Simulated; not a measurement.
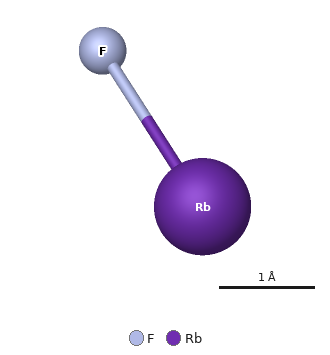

The input geometry (ball-and-stick view, seen at an oblique angle). Sticks mark near contacts.

# RbF: single-point calculation

The run: single-point calculation of RbF, multiplicity 3, SMILES [F][Rb]. Method and program: CCSDT(Q)/STO-3G, UHF.

The geometry is that of the parent species in another charge or spin state. The geometry comes from this level: PBE0-D4/def2-TZVP.

The input:
```yaml
crystal:
  periodic: [false, false, false]
  atoms:
    - {symbol: F, position_ang: [-0.000000, 0.000000, -0.070970]}
    - {symbol: Rb, position_ang: [0.000000, -0.000000, 2.268560]}
basis:
  gaussian: {orbitals: STO-3G}
magnetization: {spin_polarized: true, initial_magnetization: 2}
correlation: {method: ccsdt_q, frozen_orbitals: {F: 1, Rb: 14}}
accuracy: high
scf: {omitted_lower_state_checks: [cluster_reference, increment]}
```

Run on 1 thread of Arm Neoverse V1, 24 GiB of memory available, shared host.

Run as:
```bash
dft run run.yaml --threads 1 --pin off --max-ram 3480MiB --events-out events.jsonl --progress --plain --runs-dir runs
```

What the program printed:
```
Functional definition: HF
  name "HF"
  exchange = exact_x
  correlation = 0
these checks for a lower state are left out or cut short: cluster_reference, increment
369 factors; integrals over basis functions are off by at most 4.5e-9 eV
mean field evaluation 1: about -81785.1808 eV, gradient 4.4e0 eV
mean field evaluation 2: about -81785.2504 eV, gradient 4.4e0 eV
mean field evaluation 4: about -81785.5013 eV, gradient 2.0e-1 eV
mean field evaluation 8: about -81785.5013 eV, gradient 5.4e-4 eV
mean field evaluation 16: about -81785.3826 eV, gradient 1.4e0 eV
mean field evaluation 32: about -81785.5013 eV, gradient 9.5e-9 eV
mean field evaluation 64: about -81785.5015 eV, gradient 2.2e-1 eV
mean field -81785.50134569 eV, -3005.5617382501 hartree, gradient 8.3e-9 eV, S^2 2.001350; 8 other end points of the search recorded, 0 dependent functions left out
15 core orbitals not correlated: weight in the atoms' cores, before any rotation towards them, 1.000 or more for the frozen orbitals, at most 0.000 for the correlated occupied ones
reference -81785.50134569 eV, -3005.5617382501 hartree; 9, 7 occupied and 3, 5 virtual orbitals, 369 factors
second order -0.44889821 eV of doubles, -0.00000000 eV of singles
cycle   1  -0.51145051 eV  change   -6.3e-2 eV  update   1.8e-2
cycle   2  -0.53652826 eV  change   -2.5e-2 eV  update   5.6e-3
cycle   3  -0.53826130 eV  change   -1.7e-3 eV  update   1.6e-3
cycle   4  -0.53844476 eV  change   -1.8e-4 eV  update   8.3e-4
cycle   5  -0.53832063 eV  change    1.2e-4 eV  update   4.6e-4
cycle   6  -0.53836548 eV  change   -4.5e-5 eV  update   2.8e-4
cycle   7  -0.53842921 eV  change   -6.4e-5 eV  update   1.5e-4
cycle   8  -0.53843325 eV  change   -4.0e-6 eV  update   7.0e-5
cycle   9  -0.53842408 eV  change    9.2e-6 eV  update   3.6e-5
cycle  10  -0.53842052 eV  change    3.6e-6 eV  update   1.1e-5
cycle  11  -0.53842150 eV  change   -9.9e-7 eV  update   4.2e-6
cycle  12  -0.53842164 eV  change   -1.3e-7 eV  update   2.3e-6
cycle  13  -0.53842167 eV  change   -3.0e-8 eV  update   9.8e-7
cycle  14  -0.53842164 eV  change    2.8e-8 eV  update   4.0e-7
cycle  15  -0.53842164 eV  change  -5.0e-11 eV  update   1.4e-7
cycle  16  -0.53842164 eV  change   -1.8e-9 eV  update   4.9e-8
cycle  17  -0.53842164 eV  change   7.5e-10 eV  update   2.2e-8
cycle  18  -0.53842164 eV  change   -4.1e-9 eV  update   7.7e-9
cycle  19  -0.53842164 eV  change    2.5e-9 eV  update   5.2e-9
cycle  20  -0.53842160 eV  change    4.3e-8 eV  update   1.4e-8
cycle  21  -0.53842159 eV  change    8.3e-9 eV  update   5.2e-9
cycle  22  -0.53842159 eV  change   6.1e-10 eV  update   2.9e-9
cycle  23  -0.53842159 eV  change  -7.9e-10 eV  update   2.0e-9
cycle  24  -0.53842159 eV  change  -2.2e-10 eV  update   1.8e-9
perturbative correction 0.00035301 eV, 0.0000129730 hartree
Total energy: -81786.03941426 eV, -3005.5815119056 hartree
Checks for a lower state left out: cluster_reference, increment
```

Key numbers:

| quantity | value |
| --- | --- |
| outcome | converged |
| total energy | −3005.581512 hartree |
| SCF energy | −3005.561738 hartree |
| MP2 energy | −3005.578235 hartree |
| correlation energy | −0.019774 hartree |
| basis functions | 27 |
| T1 diagnostic | 0.002 |
| ⟨S²⟩ | 2.001 |
| SCF solution under orbital rotations | stable |
| wall time | 4.2 s |
| peak memory | 0.16 GiB |
